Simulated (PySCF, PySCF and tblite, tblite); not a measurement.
# C5H10F2Si: conformers and averaged spectra, part 3 of 4

PySCF and tblite. Atoms count from 0.

### Step 9. Shieldings, conformer 5: B3LYP/pcSseg-1 in tetrahydrofuran

The job: settings as JSON, then the geometry in Å.

```
{"job": {"xc": "B3LYP", "basis": "pcSseg-1", "solvent": "tetrahydrofuran", "kind": "nmr", "pop": false}, "charge": 0, "multiplicity": 1}
F      2.848646    -0.596527    -1.003861
C      2.179216     0.179195    -0.105973
F      2.086080     1.404903    -0.686970
C      0.821532    -0.382882     0.225636
C     -0.041436    -0.576132    -1.027976
C     -1.493851    -0.699662    -0.580489
C     -1.813121     0.488824     0.333774
Si    -0.229309     0.757460     1.356188
H      2.830989     0.286483     0.775054
H      0.994115    -1.352023     0.700855
H      0.064538     0.301520    -1.669676
H      0.276564    -1.450759    -1.598513
H     -1.619444    -1.631533    -0.024662
H     -2.163803    -0.730525    -1.441255
H     -2.703541     0.296270     0.928882
H     -2.025565     1.369205    -0.274117
H      0.253054     2.136395     1.367443
H     -0.273424     0.206105     2.714003
```

What it wrote:

```text
coarse grid: 15432 points
cycle   1  E = -685.5363843494  dE =  8.606e-01  |g| = 7.923e-01  |ddm| = 3.713e+00
cycle   2  E = -685.4231951863  dE =  1.132e-01  |g| = 1.143e+00  |ddm| = 1.210e+00
cycle   3  E = -685.6523192634  dE = -2.291e-01  |g| = 6.027e-02  |ddm| = 7.382e-01
cycle   4  E = -685.6528173208  dE = -4.981e-04  |g| = 3.256e-02  |ddm| = 6.469e-02
cycle   5  E = -685.6530397948  dE = -2.225e-04  |g| = 8.344e-03  |ddm| = 3.156e-02
cycle   6  E = -685.6530556344  dE = -1.584e-05  |g| = 1.616e-03  |ddm| = 8.858e-03
cycle   7  E = -685.6530562193  dE = -5.848e-07  |g| = 3.034e-04  |ddm| = 1.954e-03
final grid: 144896 points
cycle   8  E = -685.7208176705  dE = -4.367e-05  |g| = 7.654e-03  |ddm| = 2.612e-02
cycle   9  E = -685.7208052918  dE =  1.238e-05  |g| = 1.116e-02  |ddm| = 1.399e-02
cycle  10  E = -685.7208298677  dE = -2.458e-05  |g| = 5.993e-04  |ddm| = 8.142e-03
cycle  11  E = -685.7208299217  dE = -5.393e-08  |g| = 2.233e-04  |ddm| = 6.128e-04
cycle  12  E = -685.7208299311  dE = -9.418e-09  |g| = 6.252e-05  |ddm| = 2.062e-04
cycle  13  E = -685.7208299319  dE = -8.147e-10  |g| = 1.637e-05  |ddm| = 5.944e-05
converged SCF energy = -685.7208299319

GIAO shielding tensors (ppm)
atom      isotropic    diamagn.    paramagn.     s11        s22        s33       span
  0 F      302.264     474.410    -172.146    191.540    334.871    380.380    188.840
  1 C       55.631     237.375    -181.744     28.214     62.901     75.780     47.566
  2 F      318.656     476.654    -157.998    204.059    336.792    415.117    211.058
  3 C      143.777     254.077    -110.300    124.646    139.791    166.894     42.249
  4 C      152.036     248.129     -96.094    131.332    154.269    170.506     39.174
  5 C      149.677     247.786     -98.109    126.558    157.258    165.214     38.657
  6 C      171.038     251.528     -80.490    153.959    165.868    193.288     39.329
  7 Si     367.063     880.520    -513.456    313.697    368.901    418.592    104.895
  8 H       25.083      27.225      -2.142     21.938     24.168     29.143      7.205
  9 H       29.938      32.342      -2.404     26.789     27.753     35.271      8.482
 10 H       30.203      32.458      -2.254     25.456     30.296     34.857      9.401
 11 H       29.573      31.030      -1.457     23.745     28.669     36.305     12.560
 12 H       30.394      31.375      -0.981     25.797     28.505     36.879     11.082
 13 H       29.530      29.751      -0.221     24.121     27.545     36.925     12.804
 14 H       30.716      29.281       1.435     25.894     27.696     38.558     12.664
 15 H       30.894      30.786       0.108     26.595     27.988     38.100     11.506
 16 H       27.782      29.839      -2.057     24.119     26.385     32.842      8.723
 17 H       27.746      29.817      -2.071     24.297     25.237     33.705      9.407
```

It took 34 s on 1 thread of Arm Neoverse V1, shared host; peak memory 1 GiB.

This run: HOMO -8.04 eV, LUMO 0.61 eV; dipole 2.64 D.

### Step 10. Shieldings, conformer 6: B3LYP/pcSseg-1 in tetrahydrofuran

The job: settings as JSON, then the geometry in Å.

```
{"job": {"xc": "B3LYP", "basis": "pcSseg-1", "solvent": "tetrahydrofuran", "kind": "nmr", "pop": false}, "charge": 0, "multiplicity": 1}
F      2.729105    -0.932360     0.646143
C      2.010923    -0.084310    -0.141467
F      1.706890    -0.800296    -1.255678
C      0.781008     0.439337     0.561619
C     -0.127701    -0.694222     1.063049
C     -1.117420    -1.074132    -0.035944
C     -1.752516     0.212276    -0.574425
Si    -0.320826     1.461962    -0.633513
H      2.695332     0.720623    -0.452951
H      1.152936     1.018975     1.408433
H      0.461680    -1.558162     1.375803
H     -0.681680    -0.334379     1.932760
H     -1.874854    -1.758507     0.351056
H     -0.588687    -1.583575    -0.841874
H     -2.529839     0.553063     0.111493
H     -2.233980     0.036857    -1.534228
H      0.304607     1.614519    -1.946571
H     -0.623740     2.768648    -0.045363
```

What it wrote:

```text
coarse grid: 15432 points
cycle   1  E = -685.5364919229  dE =  8.615e-01  |g| = 7.889e-01  |ddm| = 3.703e+00
cycle   2  E = -685.4277105414  dE =  1.088e-01  |g| = 1.131e+00  |ddm| = 1.191e+00
cycle   3  E = -685.6516228481  dE = -2.239e-01  |g| = 6.078e-02  |ddm| = 7.229e-01
cycle   4  E = -685.6521111473  dE = -4.883e-04  |g| = 3.289e-02  |ddm| = 6.482e-02
cycle   5  E = -685.6523329837  dE = -2.218e-04  |g| = 8.343e-03  |ddm| = 3.132e-02
cycle   6  E = -685.6523487179  dE = -1.573e-05  |g| = 1.446e-03  |ddm| = 8.906e-03
cycle   7  E = -685.6523492187  dE = -5.008e-07  |g| = 2.896e-04  |ddm| = 1.881e-03
final grid: 144896 points
cycle   8  E = -685.7200807509  dE = -4.005e-05  |g| = 7.462e-03  |ddm| = 2.208e-02
cycle   9  E = -685.7200683163  dE =  1.243e-05  |g| = 1.098e-02  |ddm| = 1.387e-02
cycle  10  E = -685.7200925812  dE = -2.426e-05  |g| = 5.559e-04  |ddm| = 8.082e-03
cycle  11  E = -685.7200926261  dE = -4.491e-08  |g| = 2.270e-04  |ddm| = 5.893e-04
cycle  12  E = -685.7200926356  dE = -9.451e-09  |g| = 5.922e-05  |ddm| = 2.070e-04
cycle  13  E = -685.7200926363  dE = -7.237e-10  |g| = 1.357e-05  |ddm| = 5.764e-05
converged SCF energy = -685.7200926363

GIAO shielding tensors (ppm)
atom      isotropic    diamagn.    paramagn.     s11        s22        s33       span
  0 F      302.080     474.363    -172.284    188.643    332.817    384.779    196.136
  1 C       54.066     237.170    -183.104     27.925     63.698     70.573     42.648
  2 F      315.387     478.021    -162.635    210.856    337.087    398.217    187.362
  3 C      147.288     254.732    -107.444    131.793    146.494    163.577     31.784
  4 C      151.197     247.720     -96.523    129.764    154.695    169.132     39.368
  5 C      149.335     247.805     -98.470    128.206    154.126    165.672     37.466
  6 C      170.756     251.177     -80.421    153.744    165.936    192.588     38.845
  7 Si     367.355     880.290    -512.936    310.637    373.775    417.651    107.014
  8 H       25.262      27.467      -2.205     22.302     24.089     29.394      7.092
  9 H       29.910      31.615      -1.704     26.532     27.193     36.007      9.475
 10 H       29.175      31.031      -1.856     24.057     28.600     34.869     10.812
 11 H       30.413      31.701      -1.288     25.335     28.301     37.602     12.267
 12 H       29.729      29.970      -0.241     24.240     27.736     37.212     12.972
 13 H       30.150      32.010      -1.860     25.908     29.214     35.326      9.418
 14 H       30.956      30.356       0.600     26.029     28.090     38.748     12.719
 15 H       30.634      29.650       0.984     26.069     27.490     38.343     12.274
 16 H       27.754      29.745      -1.991     24.360     25.969     32.933      8.573
 17 H       27.707      29.656      -1.949     24.216     25.060     33.846      9.630
```

It took 35 s on 1 thread of Arm Neoverse V1, shared host; peak memory 1.1 GiB.

In short: HOMO -8.07 eV, LUMO 0.66 eV; dipole 2.41 D.

### Step 11. The ensemble: properties at B3LYP/pcSseg-1 in tetrahydrofuran

The job: settings as JSON, then the geometry in Å.

```
{"job": {"study": "conf", "smiles": "FC(F)[C@@H]1CCC[SiH2]1", "search": {"seed": 9369, "n_embed": 90, "ff_keep": 18, "window": 4.0, "nmax": 7, "temps": [298.15, 350, 400, 450, 600], "t_ref": 298.15, "order": 0.0005, "w0": 200.0}, "level": {"nmr": {"xc": "B3LYP", "basis": "pcSseg-1", "solvent": "tetrahydrofuran"}}, "kind": "conf"}, "charge": 0, "multiplicity": 1}
F      2.932021     0.903113    -0.191668
C      2.159133    -0.217545    -0.181579
F      2.859099    -1.132831     0.543924
C      0.807427     0.061750     0.416831
C     -0.127271    -1.147085     0.314187
C     -1.555266    -0.645641     0.510902
C     -1.783213     0.530466    -0.445114
Si    -0.133294     1.487201    -0.455850
H      2.114074    -0.592503    -1.215598
H      0.969874     0.303665     1.470902
H     -0.035995    -1.589780    -0.681475
H      0.129766    -1.915091     1.045810
H     -1.674943    -0.305970     1.541453
H     -2.275626    -1.446544     0.336914
H     -2.639850     1.123596    -0.132882
H     -2.012993     0.151325    -1.441656
H      0.377868     1.736644    -1.804561
H     -0.119571     2.701549     0.357805
```

What it wrote:

```text
conformer  sym    E(xTB)   E(DFT)   G(298.15 K)  weight  dipole/D
    1     C1      0.000    0.151    0.278   0.2292    2.971
    2     C1      0.332    0.000    0.000   0.3666    3.157
    3     C1      0.329    0.416    0.706   0.1113    2.802
    4     C1      0.436    0.983    1.171   0.0508    3.100
    5     C1      0.794    0.389    0.512   0.1544    2.641
    6     C1      1.199    0.532    0.848   0.0876    2.412

mean shielding (ppm) by class
class atoms        298.15 K      350 K      400 K      450 K      600 K
  0 F  0            301.244    301.418    301.537    301.627    301.797
  1 C  1              52.72     52.792     52.844     52.884     52.961
  2 F  2            300.234    300.549     300.78    300.963    301.337
  3 C  3            144.363    144.442    144.503    144.552    144.658
  4 C  4            148.435    148.511    148.565    148.607    148.691
  5 C  5            149.808    149.844    149.872    149.896    149.948
  6 C  6            170.739    170.741    170.741    170.741    170.737
  7 Si 7            368.569    368.543    368.519    368.498    368.445
  8 H  8             25.337     25.334     25.332     25.331     25.331
  9 H  9             29.907     29.907     29.907     29.906     29.905
 10 H  10             30.25      30.22     30.198      30.18     30.143
 11 H  11            29.776     29.794     29.807     29.818     29.842
 12 H  12             30.21     30.194     30.182     30.173     30.152
 13 H  13            29.734     29.752     29.765     29.777     29.801
 14 H  14            30.788     30.795     30.801     30.805     30.814
 15 H  15             30.87     30.863     30.857     30.852     30.843
 16 H  16            27.701       27.7       27.7     27.699     27.699
 17 H  17            27.758     27.756     27.754     27.753     27.751
```

It took 3.6 min on 1 thread of Arm Neoverse V1, shared host. This counts the runs that the step sums up.

The search (ETKDG and KDG, MMFF94s, GFN2-xTB) embedded 90 structures, kept 6 distinct ones after the force field and 6 after xTB; 6 were carried on (window 4.0 kcal/mol at the search's own energies). Energies: B3LYP/pcSseg-1 in tetrahydrofuran with D3(BJ).

The conformers at 298 K:

```tsv
no.	group	mirror pair	ΔE xTB	ΔE DFT	ΔG	weight (%)	μ (D)	F0–C1–C3–Si7 (°)	A, B, C (GHz)
1	C1	no	0.00	0.15	0.28	22.9	2.97	-52	2.89, 1.20, 1.04
2	C1	no	0.33	0.00	0.00	36.7	3.16	56	2.92, 1.17, 0.89
3	C1	no	0.33	0.42	0.71	11.1	2.80	-47	2.63, 1.34, 1.16
4	C1	no	0.44	0.98	1.17	5.1	3.10	58	2.70, 1.26, 0.97
5	C1	no	0.79	0.39	0.51	15.4	2.64	-174	2.86, 1.19, 1.00
6	C1	no	1.20	0.53	0.85	8.8	2.41	-173	2.71, 1.28, 1.14
```

Energies in kcal/mol. ΔG holds xTB vibrations and rotation, symmetry numbers and mirror pairs.

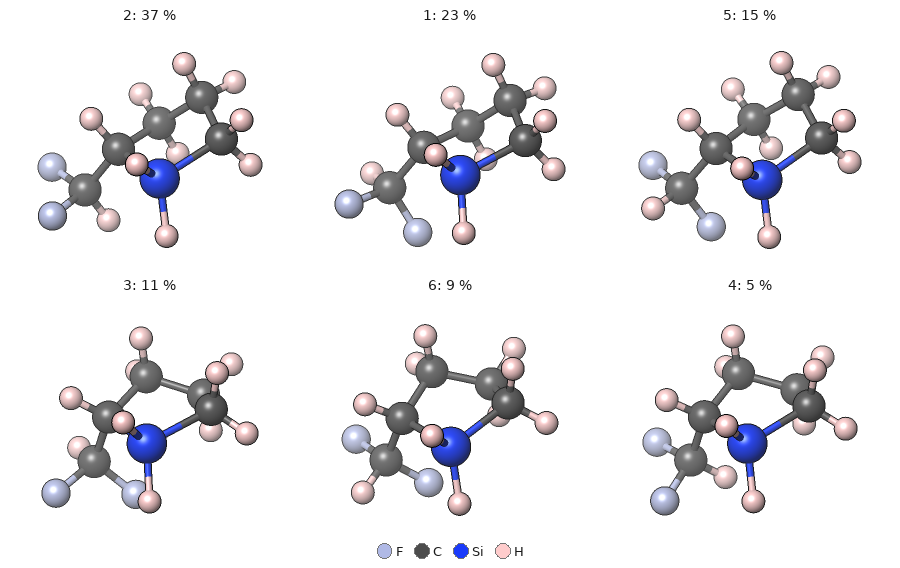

Conformers, most populated first.

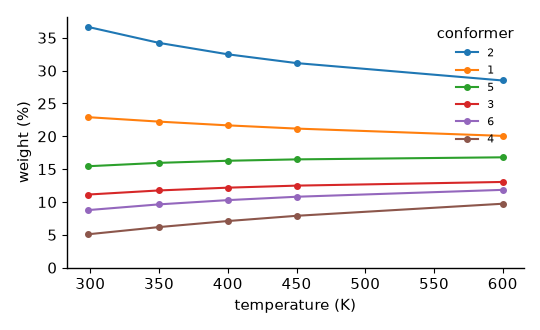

Weights against temperature.

How the weights hang on the way they are made:

```tsv
scheme	2	1	5	3	6	4	mean μ (D)
DFT free energy	37	23	15	11	9	5	2.93
DFT energy, symmetry counted	30	23	15	15	12	6	2.89
DFT energy alone	30	23	15	15	12	6	2.89
xTB energy, symmetry counted	19	33	9	19	4	16	2.94
xTB free energy	24	34	9	15	3	15	2.96
lowest conformer only	100	0	0	0	0	0	3.16
equal weights	17	17	17	17	17	17	2.85
conformers found from three starts alone	70	0	30	0	0	0	3.00
```

Shifts against references run at the same level (¹³C TMS 182.7, ¹H TMS 31.81, ²⁹Si TMS 334.3 ppm of shielding), by class of atoms, at 298 K:

```tsv
atoms	environment	no. 2	no. 1	no. 5	average
C1	sp3 CH bonded to 2 F	132.1	128.4	127.0	129.9
C3	sp3 CH bonded to Si	38.9	39.4	38.9	38.3
C4	sp3 CH2 in a ring	35.4	35.3	30.6	34.2
C5	sp3 CH2 in a ring	33.2	33.0	33.0	32.9
C6	sp3 CH2 bonded to Si	12.2	11.7	11.6	11.9
H8	hydrogen on an sp3 CH bonded to 2 F	6.25	6.67	6.73	6.48
H16	hydrogen on a silicon bonded to 2 C, in a 5-membered ring	4.03	4.24	4.03	4.11
H17	hydrogen on a silicon bonded to 2 C, in a 5-membered ring	4.05	4.01	4.07	4.05
H13	hydrogen on an sp3 CH2 in a ring	2.24	2.23	2.28	2.08
H11	hydrogen on an sp3 CH2 in a ring	2.21	2.18	2.24	2.04
H9	hydrogen on an sp3 CH bonded to Si	1.97	1.82	1.87	1.91
H12	hydrogen on an sp3 CH2 in a ring	1.48	1.42	1.42	1.60
H10	hydrogen on an sp3 CH2 in a ring	1.22	1.29	1.61	1.56
H14	hydrogen on an sp3 CH2 bonded to Si	1.10	1.08	1.10	1.02
H15	hydrogen on an sp3 CH2 bonded to Si	0.87	0.86	0.92	0.94
F2	fluorine of a CF2 group	296.5 (σ)	293.9 (σ)	318.7 (σ)	300.2 (σ)
F0	fluorine of a CF2 group	293.6 (σ)	311.4 (σ)	302.3 (σ)	301.2 (σ)
Si7	silicon bonded to 2 C, 2 H, in a 5-membered ring	-32.9	-38.1	-32.8	-34.3
```

Effective distances for nuclear Overhauser effects, ⟨r⁻⁶⟩^(−1/6) over all pairs of two classes (Å): H14···H15 1.75; H12···H13 1.76; H10···H11 1.77; H9···H11 2.39; H12···H14 2.41; H13···H15 2.41; H16···H17 2.42; H10···H13 2.46.

### Step 12. Shieldings, conformer 1: B3LYP/pcSseg-1 in tetrahydrofuran

The job: settings as JSON, then the geometry in Å.

```
{"job": {"xc": "B3LYP", "basis": "pcSseg-1", "solvent": "tetrahydrofuran", "kind": "nmr", "pop": false}, "charge": 0, "multiplicity": 1}
F     -1.862105     0.780674     1.651052
C     -2.056862    -0.194347     0.723545
F     -3.112686     0.220769    -0.026471
C     -0.833171    -0.392041    -0.135037
C      0.345146    -0.936303     0.677411
C      1.618110    -0.679725    -0.124105
C      1.639508     0.799504    -0.521491
Si    -0.173030     1.228278    -0.932513
H     -2.379417    -1.096857     1.269969
H     -1.112168    -1.115214    -0.905485
H      0.403021    -0.395789     1.624953
H      0.224663    -1.998931     0.900807
H      1.603141    -1.299214    -1.023433
H      2.502554    -0.951124     0.454859
H      2.333977     0.972252    -1.340714
H      1.991193     1.397439     0.319966
H     -0.660453     2.428054    -0.260224
H     -0.480180     1.238893    -2.364747
```

What it wrote:

```text
coarse grid: 15432 points
cycle   1  E = -685.5374038432  dE =  8.608e-01  |g| = 7.901e-01  |ddm| = 3.715e+00
cycle   2  E = -685.4257676257  dE =  1.116e-01  |g| = 1.137e+00  |ddm| = 1.204e+00
cycle   3  E = -685.6526671220  dE = -2.269e-01  |g| = 6.037e-02  |ddm| = 7.346e-01
cycle   4  E = -685.6531605417  dE = -4.934e-04  |g| = 3.335e-02  |ddm| = 6.589e-02
cycle   5  E = -685.6533949813  dE = -2.344e-04  |g| = 8.176e-03  |ddm| = 3.177e-02
cycle   6  E = -685.6534098820  dE = -1.490e-05  |g| = 1.718e-03  |ddm| = 8.906e-03
cycle   7  E = -685.6534105407  dE = -6.587e-07  |g| = 2.964e-04  |ddm| = 2.025e-03
final grid: 144896 points
cycle   8  E = -685.7212035983  dE = -4.342e-05  |g| = 7.476e-03  |ddm| = 2.624e-02
cycle   9  E = -685.7211914779  dE =  1.212e-05  |g| = 1.100e-02  |ddm| = 1.386e-02
cycle  10  E = -685.7212151689  dE = -2.369e-05  |g| = 5.807e-04  |ddm| = 8.027e-03
cycle  11  E = -685.7212152216  dE = -5.266e-08  |g| = 2.192e-04  |ddm| = 6.375e-04
cycle  12  E = -685.7212152304  dE = -8.867e-09  |g| = 6.517e-05  |ddm| = 2.097e-04
cycle  13  E = -685.7212152313  dE = -8.854e-10  |g| = 1.561e-05  |ddm| = 6.145e-05
converged SCF energy = -685.7212152313

GIAO shielding tensors (ppm)
atom      isotropic    diamagn.    paramagn.     s11        s22        s33       span
  0 F      311.364     476.770    -165.406    222.410    344.113    367.569    145.159
  1 C       54.235     239.144    -184.910     32.693     61.535     68.475     35.782
  2 F      293.867     473.485    -179.617    196.123    336.791    348.688    152.565
  3 C      143.271     253.711    -110.440    119.738    142.320    167.755     48.017
  4 C      147.389     248.848    -101.459    124.624    154.783    162.759     38.135
  5 C      149.620     247.780     -98.159    127.203    156.681    164.976     37.773
  6 C      170.918     251.548     -80.630    154.476    166.029    192.249     37.773
  7 Si     372.308     880.365    -508.057    320.598    374.452    421.874    101.277
  8 H       25.146      27.481      -2.336     22.542     23.799     29.097      6.555
  9 H       29.997      32.434      -2.438     26.411     28.356     35.223      8.812
 10 H       30.521      32.657      -2.136     25.994     30.225     35.342      9.348
 11 H       29.632      31.127      -1.495     24.566     27.857     36.472     11.906
 12 H       30.389      31.421      -1.032     25.843     28.433     36.891     11.048
 13 H       29.582      29.770      -0.188     24.174     27.552     37.021     12.846
 14 H       30.728      29.385       1.343     25.887     27.822     38.476     12.589
 15 H       30.952      30.864       0.088     26.531     28.151     38.174     11.643
 16 H       27.573      29.823      -2.251     23.844     26.468     32.406      8.561
 17 H       27.804      29.821      -2.017     24.172     25.476     33.763      9.591
```

Wall time 32 s (1 thread of Arm Neoverse V1, shared host); peak memory 1 GiB.

Key values: HOMO -7.94 eV, LUMO 0.81 eV; dipole 2.97 D.

(Continued in part 4 of 4.)
